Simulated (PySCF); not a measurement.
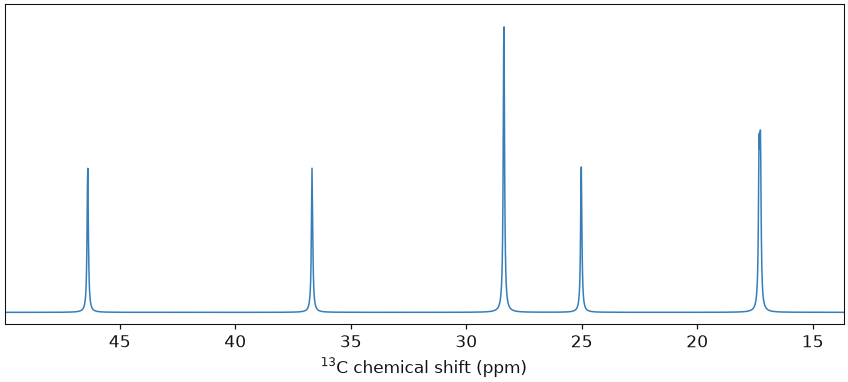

GIAO shifts, PBE0/pcSseg-1, PySCF 2.14.0, at a GFN2-xTB geometry (no frequency check), against TMS for ¹³C computed at the same level. Gas phase, fully decoupled, line heights follow the number of nuclei, widths are arbitrary (no quadrupolar broadening); values of one conformer, averaged over nuclei that symmetry, rotation about single bonds or ring flips exchange, these motions taken as fast; other conformers aren't averaged in.

### Which structure fits the spectrum?
A. C₇H₁₄ (propylcyclobutane), SMILES CCCC1CCC1
B. C₅H₈S, SMILES C1=CSCCC1
C. C₅H₁₁BS, SMILES CSBC1CCC1
D. C₄H₈O₂ (1,4-dioxane), SMILES C1COCCO1

A. Its ¹³C signals: 46.4 (1 C), 36.7 (1 C), 28.4 (2 C), 25.0 (1 C), 17.3 (1 C), 17.3 (1 C) ppm.

Known limits of this run: the tight-binding geometry is rougher than a DFT one and adds to the error.

Timing: 4 timed runs behind this (PBE0/pcSseg-1 NMR shielding; inputs of 14 to 21 atoms) took 15 to 25 s of wall time each, on one thread of Arm Neoverse V1 or Arm Neoverse V2. The hosts were shared with other jobs.
